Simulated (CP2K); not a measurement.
# C2H4Cl2 (SMILES ClCCCl) at PM3

What is the vertical ionisation energy of C2H4Cl2 at PM3? 

Program for the calculation: CP2K 2026.2.

6 further runs of the same task are left out: 6 that didn't finish.

## Step 1: Starting point

The species is C2H4Cl2 (8 atoms), meant as a singlet with charge 0. As SMILES, `ClCCCl`. Geometry: relaxed at PBE0-D4/def2-TZVP. This is one conformer, not always the lowest.

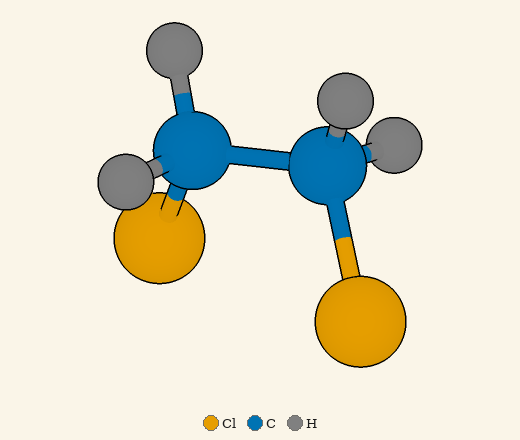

The structure, seen from a chosen angle (chlorine amber, carbon blue, hydrogen grey).

## Step 2: The energy at PM3

File calc.inp:

```
&GLOBAL
   PROJECT calc
   RUN_TYPE ENERGY
   PRINT_LEVEL MEDIUM
&END GLOBAL
&FORCE_EVAL
   METHOD QS
   &DFT
      CHARGE 0
      MULTIPLICITY 1
      &QS
         METHOD PM3
         EPS_DEFAULT 1.0E-10
         &SE
            &COULOMB
               CUTOFF [angstrom] 50
               RC_RANGE [angstrom] 0
            &END COULOMB
            &EXCHANGE
               CUTOFF [angstrom] 50
               RC_RANGE [angstrom] 0
            &END EXCHANGE
         &END SE
      &END QS
      &POISSON
         PERIODIC NONE
         POISSON_SOLVER ANALYTIC
      &END POISSON
      &SCF
         SCF_GUESS ATOMIC
         EPS_SCF 1.0E-07
         MAX_SCF 40
         &OT ON
            MINIMIZER DIIS
            PRECONDITIONER FULL_ALL
         &END OT
         &OUTER_SCF
            EPS_SCF 1.0E-07
            MAX_SCF 10
         &END OUTER_SCF
      &END SCF
      ! extra output
      &PRINT
         &MOMENTS
            PERIODIC F
            REFERENCE COM
            MAX_MOMENT 1
         &END MOMENTS
         &MO_CUBES
            NLUMO 3
            NHOMO -1
            WRITE_CUBE F
         &END MO_CUBES
         &HIRSHFELD OFF
         &END HIRSHFELD
      &END PRINT
   &END DFT
   &SUBSYS
      ! vacuum box
      &CELL
         ABC [angstrom] 19.6 19.6 18.6
         PERIODIC NONE
      &END CELL
      &COORD
         Cl    -2.043530     0.146710    -0.469250
         C     -0.462920     0.562090     0.226000
         C      0.627600    -0.371560    -0.222240
         Cl     0.432340    -2.010930     0.432390
         H     -0.226170     1.575680    -0.101920
         H     -0.570340     0.551100     1.309740
         H      1.589520     0.001780     0.133100
         H      0.653500    -0.454880    -1.307840
      &END COORD
      &TOPOLOGY
         &CENTER_COORDINATES
         &END CENTER_COORDINATES
      &END TOPOLOGY
   &END SUBSYS
&END FORCE_EVAL
```

Command:

```
OMP_NUM_THREADS=1 cp2k.psmp -i calc.inp > calc.out 2>&1
```

Output:

```text
CP2K| version string:                                       CP2K version 2026.2
[...]
 GLOBAL| Method name                                                        CP2K
[...]
 GLOBAL| Run type                                                         ENERGY
[...]
                             - Atoms:                                          8
[...]
                             - Spherical basis functions:                     20
[...]
 Number of electrons:                                                         26
[...]
     1 OT DIIS     0.15E+00    0.0     0.41453643       -29.0883199981 -2.91E+01
[...]
     9 OT DIIS     0.15E+00    0.0     0.00000005       -34.2694953551 -2.13E-12
  *** SCF run converged in     9 steps ***
  Core-core repulsion energy [eV]:                           1562.91093212618421
  Core Hamiltonian energy [eV]:                             -1387.75111368469334
  Two-electron integral energy [eV]:                        -2215.36042224082530
  Electronic energy [eV]:                                   -2495.43132480510576
  Total energy [eV]:                                         -932.52039267892178
  Atomic reference energy [eV]:                               931.51567245756269
  Heat of formation [kcal/mol]:                               -23.16940055803351
[...]
 SE_DIPOLE| Moment [Debye]         -1.31931870      -1.52648071      -0.03018853
 SE_DIPOLE| Derivative [a.u.]       0.00000000       0.00000000       0.00000000
 *** WARNING in qs_scf_post_se.F:140 :: Printing of MO cube files not ***
 *** implemented for Semi-Empirical method.                           ***
 ENERGY| Total FORCE_EVAL ( QS ) energy [hartree]            -34.269495355130232
[...]
```

Wall time 0.48 s (1 thread of Arm Neoverse V2, shared host).

## Step 3: The doublet cation at the same level

File qs.inp:

```
&FORCE_EVAL
 METHOD Quickstep
 &DFT
  CHARGE 1
  MULTIPLICITY 2
  SPIN_POLARIZED T
  &QS
   METHOD PM3
   EPS_DEFAULT 1.0E-10
   &SE
    &COULOMB
     CUTOFF [angstrom] 50
     RC_RANGE [angstrom] 0
    &END
    &EXCHANGE
     CUTOFF [angstrom] 50
     RC_RANGE [angstrom] 0
    &END
   &END
  &END
  &POISSON
   PERIODIC NONE
   POISSON_SOLVER ANALYTIC
  &END
  &SCF
   SCF_GUESS ATOMIC
   EPS_SCF 1.0E-07
   MAX_SCF 40
   &OT
    MINIMIZER DIIS
    PRECONDITIONER FULL_ALL
   &END
   &OUTER_SCF
    EPS_SCF 1.0E-07
    MAX_SCF 10
   &END
  &END
  ! extra output
  &PRINT
   &MOMENTS
    PERIODIC F
    REFERENCE COM
    MAX_MOMENT 1
   &END
   &MO_CUBES
    NLUMO 3
    NHOMO -1
    WRITE_CUBE F
   &END
   &HIRSHFELD OFF
   &END
  &END
 &END
 ! structure
 &SUBSYS
  ! box in angstrom
  &CELL
   ABC 19.6 19.6 18.6
   PERIODIC NONE
  &END
  &COORD
   Cl    -2.043530     0.146710    -0.469250
   C     -0.462920     0.562090     0.226000
   C      0.627600    -0.371560    -0.222240
   Cl     0.432340    -2.010930     0.432390
   H     -0.226170     1.575680    -0.101920
   H     -0.570340     0.551100     1.309740
   H      1.589520     0.001780     0.133100
   H      0.653500    -0.454880    -1.307840
  &END
  &TOPOLOGY
   &CENTER_COORDINATES
   &END
  &END
 &END
&END

&GLOBAL
 PROJECT_NAME qs
 RUN_TYPE ENERGY
 PRINT_LEVEL MEDIUM
&END
```

Command:

```
OMP_NUM_THREADS=1 cp2k.psmp -i qs.inp -o qs.out
```

Output:

```text
CP2K| version string:                                       CP2K version 2026.2
[...]
 GLOBAL| Method name                                                        CP2K
[...]
 GLOBAL| Run type                                                         ENERGY
[...]
                             - Atoms:                                          8
[...]
                             - Spherical basis functions:                     20
[...]
 Number of electrons:                                                         13
[...]
     1 OT DIIS     0.15E+00    0.0     0.20558842       -28.8368326944 -2.88E+01
[...]
    17 OT DIIS     0.15E+00    0.0     0.00000010       -33.8897820171 -2.14E-11
  *** SCF run converged in    17 steps ***
  Core-core repulsion energy [eV]:                           1562.91093212618421
  Core Hamiltonian energy [eV]:                             -1340.11315725313420
  Two-electron integral energy [eV]:                        -2289.97128431141800
  Electronic energy [eV]:                                   -2485.09879940884366
  Total energy [eV]:                                         -922.18786728265911
  Atomic reference energy [eV]:                               931.51567245756269
  Heat of formation [kcal/mol]:                               215.10431444517545
[...]
 SE_DIPOLE| Moment [Debye]          4.47714823      -4.73580531       1.50512258
 SE_DIPOLE| Derivative [a.u.]       0.00000000       0.00000000       0.00000000
 *** WARNING in qs_scf_post_se.F:140 :: Printing of MO cube files not ***
 *** implemented for Semi-Empirical method.                           ***
 ENERGY| Total FORCE_EVAL ( QS ) energy [hartree]            -33.889782017112211
[...]
```

Wall time 1.3 s (1 thread of Arm Neoverse V2, shared host).

## Step 4: What came out

Level: PM3.

| quantity | value |
| --- | --- |
| singlet C2H4Cl2: total energy | -34.26950 Eh |
| singlet C2H4Cl2: dipole moment | 2.02 D |
| singlet C2H4Cl2: heat of formation | -23.2 kcal/mol |
| doublet cation: total energy | -33.88978 Eh |
| doublet cation: heat of formation | 215.1 kcal/mol |
| vertical ionisation energy (to the doublet cation) | 10.333 eV |

What this shows: The vertical ionisation energy comes to 10.33 eV (238 kcal/mol).
